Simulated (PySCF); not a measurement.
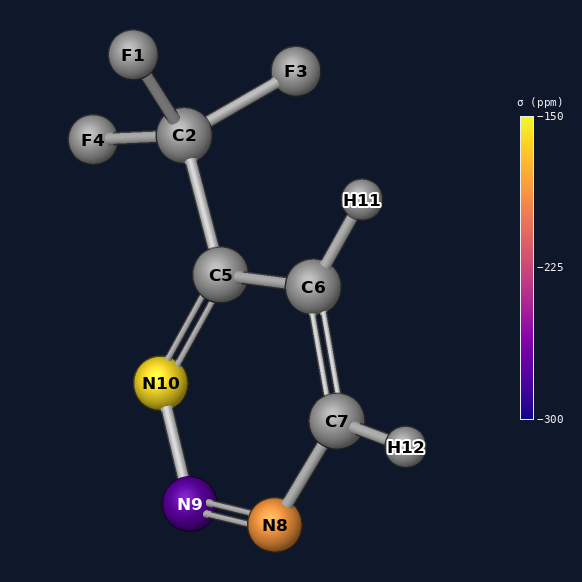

Atoms are coloured by their isotropic NMR shieldings (N only, the others grey). Geometry: an image of a reaction path computed with GFN2-xTB, not a minimum. Properties computed with GIAO PBE0/pcSseg-1 NMR shielding, non-relativistic, gas phase (PySCF 2.14.0).

List the isotropic NMR shieldings of the N atoms.

```tsv
atom	σ (ppm)
N8	−186.1
N9	−273.8
N10	−160.3
```

The PBE0/pcSseg-1 NMR shielding run behind this (12 atoms in its input) needed 30 s (wall time) on one thread of Intel Xeon Platinum 8488C, with a peak memory of 0.83 GiB. The host was shared with other jobs.
